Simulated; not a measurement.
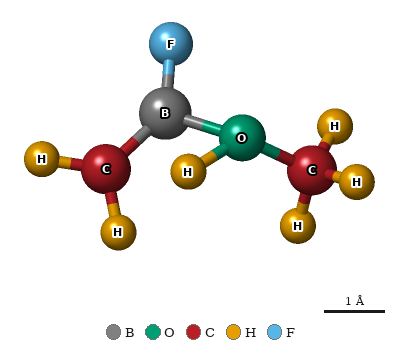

This is the input geometry for a constrained relaxation of C2H6BFO. Style: ball-and-stick. Shown at a tilt.

The reaction that was planned forms O2–H5 and breaks B1–O2, C4–H5 (atoms numbered from 1 in input order).

Computed with an electronic-structure code, RKS PBE0-D4/def2-SVP.

Input
```yaml
crystal:
  periodic: [false, false, false]
  atoms:
    - {symbol: B, position_ang: [-0.101700, 0.657600, -0.890700]}
    - {symbol: O, position_ang: [0.651500, 0.161200, 0.370000]}
    - {symbol: C, position_ang: [1.026600, -1.195800, 0.592900]}
    - {symbol: C, position_ang: [-1.375100, 1.100400, -0.362500]}
    - {symbol: H, position_ang: [-0.301600, 0.755200, 0.767500]}
    - {symbol: F, position_ang: [0.661900, 0.774100, -1.976700]}
    - {symbol: H, position_ang: [1.700900, -1.502700, -0.206300]}
    - {symbol: H, position_ang: [0.150200, -1.848400, 0.595600]}
    - {symbol: H, position_ang: [1.538400, -1.259600, 1.553800]}
    - {symbol: H, position_ang: [-2.022800, 1.837200, -0.811600]}
    - {symbol: H, position_ang: [-1.928200, 0.520900, 0.368000]}
basis:
  gaussian: {orbitals: def2-SVP}
hamiltonian: {xc: pbe0, dispersion: d4}
relax: {f_tol: 0.04, max_steps: 150, escape_saddle: false, constraints: [{distance: [1, 4]}, {distance: [0, 1]}, {distance: [3, 4]}]}
```

Launched with:
```bash
dft run in.yaml --threads 4 --pin off --events-out ev --progress --plain --max-ram 9574MiB
```

Predict the outcome.

The largest move after the best rigid fit is that of H11, 0.20 Å. By element the largest moves are H 0.20 Å, F 0.08 Å, O 0.04 Å, C 0.04 Å, B 0.03 Å. Near-neighbour distances that change, for instance: B1–C4 1.448 → 1.467 Å, C4–H10 1.079 → 1.093 Å, C4–H11 1.084 → 1.098 Å, B1–F6 1.333 → 1.321 Å. Among the angles between lasting bonds that change: H10–C4–H11 109.8° → 113.9°, B1–C4–H11 122.1° → 118.3°, B1–O2–H5 73.9° → 71.4°. After 4 geometry steps the energy has fallen by 7.50 kJ/mol. Largest force component left free by the constraints: 0.6 eV/Å at the start, 0.036 eV/Å at the end. Cost: 8 s on 4 threads of Arm Neoverse V2, on a shared host.

Final geometry:

```xyz
11

B    -0.0817    0.6745   -0.8901
O     0.6922    0.1727    0.3558
C     1.0042   -1.1893    0.6066
C    -1.3886    1.0678   -0.3530
H    -0.2309    0.8316    0.7205
F     0.6670    0.8575   -1.9626
H     1.6213   -1.5697   -0.2210
H     0.0903   -1.7985    0.6910
H     1.5766   -1.2552    1.5418
H    -2.0196    1.8600   -0.7642
H    -1.9306    0.3487    0.2751
```

The end point in the same view:

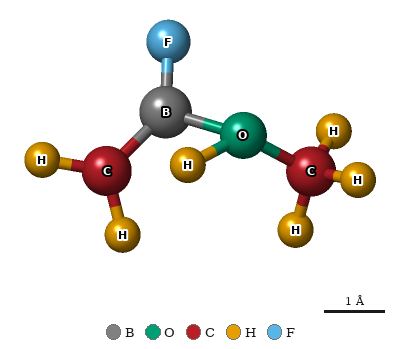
